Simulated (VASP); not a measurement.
# A VASP study of GdNi (PBEsol + U): structure first, properties next

Wanted: the relaxed cell of GdNi and its properties. The steps: magnetic order: ferromagnetic, magnetic order: antiferromagnetic within the cell, magnetic order: antiferromagnetic, q = (0, 0, 1/2), magnetic order: antiferromagnetic, q = (1/2, 1/2, 1/2), magnetic order: antiferromagnetic, q = (1/2, 1/2, 0), the orders side by side, full relaxation (PBEsol + U), second relaxation, density, ELF and potential (PBEsol + U), bands along the symmetry lines (PBEsol + U), total and projected DOS (PBEsol + U), band structure (PBEsol + U + SOC), electric field gradients (PBEsol + U) and optical spectrum (PBEsol + U). The start is a cell from a database of measured crystal structures.

Calculated with VASP 6.6.1; PBEsol, DFT+U (Gd f 7 eV, Ni d 3 eV), spin-polarised from a ferromagnetic start; plane waves and PAW (Gd, Ni), in the first sound run; inputs show where later runs differ.

### Step 1. Starting point

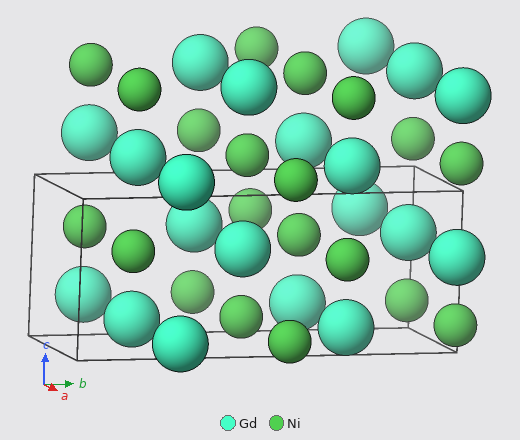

Start, viewed slightly off an axis; gadolinium teal, nickel green. 2×1×2 cells are drawn. This picture shows the conventional cell, with its axes. Some periodic images of atoms are drawn too.

As a file:

```cif
data_structure
_symmetry_space_group_name_H-M 'P 1'
_symmetry_Int_Tables_number 1
_cell_length_a 5.5160
_cell_length_b 5.5160
_cell_length_c 4.2210
_cell_angle_alpha 90.000
_cell_angle_beta 90.000
_cell_angle_gamma 139.947
_cell_volume 82.65
loop_
_atom_site_label
_atom_site_type_symbol
_atom_site_fract_x
_atom_site_fract_y
_atom_site_fract_z
_atom_site_occupancy
Gd1 Gd 0.86000 0.14000 0.25000 1
Gd2 Gd 0.14000 0.86000 0.75000 1
Ni3 Ni 0.57200 0.42800 0.25000 1
Ni4 Ni 0.42800 0.57200 0.75000 1
```

### Step 2. Magnetic order: ferromagnetic

The properties of a magnet depend on its order, so a few collinear patterns are compared first on the cell as listed, beginning with all moments parallel. PBEsol restores the gradient expansion of exchange and is tuned for the cells of solids. A Hubbard U penalises fractional filling of the localised shell, which semilocal functionals favour.

INCAR

```
SYSTEM = GdNi
PREC = Accurate
ENCUT = 450
EDIFF = 1E-06
NELM = 150
ISMEAR = 1
SIGMA = 0.2
LREAL = .FALSE.
ALGO = Normal
GGA = PS
NBANDS = 46
ISPIN = 2
MAGMOM = 7 7 1 1
LDAU = .TRUE.
LDAUTYPE = 2
LDAUL = 3 2
LDAUU = 7 3
LDAUJ = 0 0
LDAUPRINT = 1
LASPH = .TRUE.
LMAXMIX = 6
AMIX = 0.2
BMIX = 1E-04
AMIX_MAG = 0.8
BMIX_MAG = 1E-04
LORBIT = 11
LWAVE = .FALSE.
LCHARG = .FALSE.
KPAR = 8
ISIF = 2
```

POSCAR

```
GdNi
1.0
    1.8890000000     -5.1825000000      0.0000000000
    1.8890000000      5.1825000000      0.0000000000
    0.0000000000      0.0000000000      4.2210000000
Gd Ni
2 2
Direct
    0.8600000000      0.1400000000      0.2500000000
    0.1400000000      0.8600000000      0.7500000000
    0.5720000000      0.4280000000      0.2500000000
    0.4280000000      0.5720000000      0.7500000000
```

KPOINTS

```
Automatic mesh
0
Gamma
6 6 5
0 0 0
```

PAW data sets: Gd and Ni (PBE family, release 64).

On the command line:

```
mpirun -np 8 vasp_std
```

Log:

```text
[banner, memory and clock lines left out]
running    8 mpi-ranks, on    1 nodes
 distrk:  each k-point on    1 cores,    8 groups
 distr:  one band on    1 cores,    1 groups

 POSCAR found type information on POSCAR GdNi
 POSCAR found :  2 types and       4 ions
|                                                                             |
|           W    W    AA    RRRRR   N    N  II  N    N   GGGG   !!!           |
|           W    W   A  A   R    R  NN   N  II  NN   N  G    G  !!!           |
|           W    W  A    A  R    R  N N  N  II  N N  N  G       !!!           |
|           W WW W  AAAAAA  RRRRR   N  N N  II  N  N N  G  GGG   !            |
|           WW  WW  A    A  R   R   N   NN  II  N   NN  G    G                |
|           W    W  A    A  R    R  N    N  II  N    N   GGGG   !!!           |
|                                                                             |
|     For optimal performance we recommend to set                             |
|       NCORE = 2 up to number-of-cores-per-socket                            |
|     NCORE specifies how many cores store one orbital (NPAR=cpu/NCORE).      |
|     This setting can greatly improve the performance of VASP for DFT.       |
|     The default, NCORE=1 might be grossly inefficient on modern             |
|     multi-core architectures or massively parallel machines. Do your        |
|     Unfortunately you need to use the default for GW and RPA                |
|     calculations (for HF NCORE is supported but not extensively tested      |
|     yet).                                                                   |
|                                                                             |

|                                                                             |
|               ----> ADVICE to this user running VASP <----                  |
|                                                                             |
|     You enforced a specific xc type in the INCAR file but a different       |
|     [... a line on the potential file left out ...]
|     I HOPE YOU KNOW WHAT YOU ARE DOING!                                     |
|                                                                             |

 LDA part: xc-table for (Slater+PW92), standard interpolation
 POSCAR, INCAR and KPOINTS ok, starting setup
 FFT: planning ... GRIDC
 FFT: planning ... GRID_SOFT
 FFT: planning ... GRID
 WAVECAR not read
 entering main loop
       N       E                     dE             d eps       ncg     rms          rms(c)
DAV:   1     0.407459367593E+03    0.40746E+03   -0.17401E+04 11006   0.534E+03
DAV:   2     0.790586047979E+02   -0.32840E+03   -0.27319E+03  9758   0.485E+02
DAV:   3    -0.526597718039E+01   -0.84325E+02   -0.80226E+02  9922   0.196E+02
DAV:   4    -0.181534858979E+02   -0.12888E+02   -0.12708E+02 13282   0.757E+01
DAV:   5    -0.208434769204E+02   -0.26900E+01   -0.26802E+01 14200   0.290E+01    0.639E+01
DAV:   6    -0.324489293369E+02   -0.11605E+02   -0.13325E+01 12060   0.163E+02    0.525E+01
DAV:   7    -0.330766553047E+02   -0.62773E+00   -0.47897E+00 13656   0.307E+01    0.494E+01
DAV:   8    -0.332650308285E+02   -0.18838E+00   -0.24180E+00 13120   0.131E+01    0.367E+01
DAV:   9    -0.337232266346E+02   -0.45820E+00   -0.32968E+00 12768   0.175E+01    0.328E+01
DAV:  10    -0.333477092415E+02    0.37552E+00   -0.45885E+00 12320   0.195E+01    0.757E+00
DAV:  11    -0.331665441965E+02    0.18117E+00   -0.62698E-01 12120   0.753E+00    0.256E+00
DAV:  12    -0.331778090054E+02   -0.11265E-01   -0.10382E-01 13938   0.165E+00    0.326E+00
DAV:  13    -0.331785335375E+02   -0.72453E-03   -0.55755E-03 12706   0.396E-01    0.341E+00
DAV:  14    -0.331787009419E+02   -0.16740E-03   -0.39302E-04 14128   0.129E-01    0.364E+00
DAV:  15    -0.331788269360E+02   -0.12599E-03   -0.34009E-04 12236   0.188E-01    0.282E+00
DAV:  16    -0.331778125652E+02    0.10144E-02   -0.14152E-03 13592   0.391E-01    0.191E+00
DAV:  17    -0.331777043420E+02    0.10822E-03   -0.76269E-04 13568   0.190E-01    0.171E+00
DAV:  18    -0.331775519711E+02    0.15237E-03   -0.23695E-04 13344   0.119E-01    0.125E+00
DAV:  19    -0.331774873314E+02    0.64640E-04   -0.11029E-04 13604   0.772E-02    0.898E-01
DAV:  20    -0.331774606945E+02    0.26637E-04   -0.55783E-05 13900   0.655E-02    0.487E-01
DAV:  21    -0.331774601500E+02    0.54451E-06   -0.38051E-05 13420   0.377E-02    0.208E-01
DAV:  22    -0.331774609768E+02   -0.82677E-06   -0.73138E-06 10372   0.196E-02
   1 F= -.33177461E+02 E0= -.33178631E+02  d E =0.351038E-02  mag=    14.8626
```

Wall time 57 s (8 MPI ranks of Intel Xeon 6975P-C (Granite Rapids), shared host); peak memory 3 GiB.

Lines that name or quote the potential files are left out of all logs, and their timing lines are given in words.

(Part 1 of 14 ends here.)

[Lines on the potential files, build, host, timing and source positions are cut from VASP's logs without a mark.]

[Logs are printed without paths, hosts, clocks, repeated set-up lines and the standing remarks that a program may print on its own settings, such as how far it seeks lower states.]

[Hosts, paths, dates, database ids (printed as entryN), source tags and the programs' standing remarks are cut or masked in the printed files.]

[A measured line is paired with the nearest computed mode of its activity, which favours agreement.]

[In band tables of VASP the shares of atoms and orbitals are scaled to a sum of 1 inside the atoms' spheres.]
